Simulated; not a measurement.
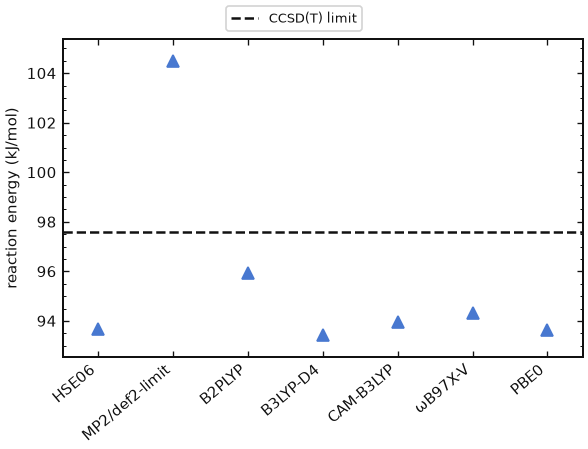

Electronic reaction energy of CH₆InN (N[CH2][InH2]) + CH₄BClSe (CB(Cl)[SeH]) → CH₅BClIn (C[B](Cl)[InH2]) + CH₅NSe (NC[SeH]) (SMILES in brackets) at several levels (functionals in def2-TZVPP unless a basis is named), isolated molecules at PBE0-D4 triple-zeta geometries, minima by their frequencies, no zero-point or thermal terms. The line is frozen-core CCSD(T) at the basis limit (MP2 extrapolated from triple and quadruple zeta, plus CCSD(T) less MP2 in a smaller set). B2PLYP holds a correlation term that converges slowly with the basis, so part of the distance to the limit is basis error. No dispersion term is added to HSE06, B2PLYP, CAM-B3LYP and PBE0. Core potentials past Kr.

Q: What do zero-point energy and temperature add?

A: Zero-point change −0.8 kJ/mol; at 298.15 K and 1 bar the CCSD(T) limit plus thermal terms gives an enthalpy of reaction of 98.1 and a free energy of 94.6 kJ/mol (harmonic PBE0-D4 modes, ideal gas).

Q: What range do the values span, the line included?

A: From 93.4 kJ/mol (B3LYP-D4) to 104.5 kJ/mol (MP2/def2-limit).

Caveats: no scalar relativity up to krypton; outer-core shells are correlated without core-valence functions, which makes the correlated values less sure; spin-orbit coupling is left out, and with In it can shift these values.
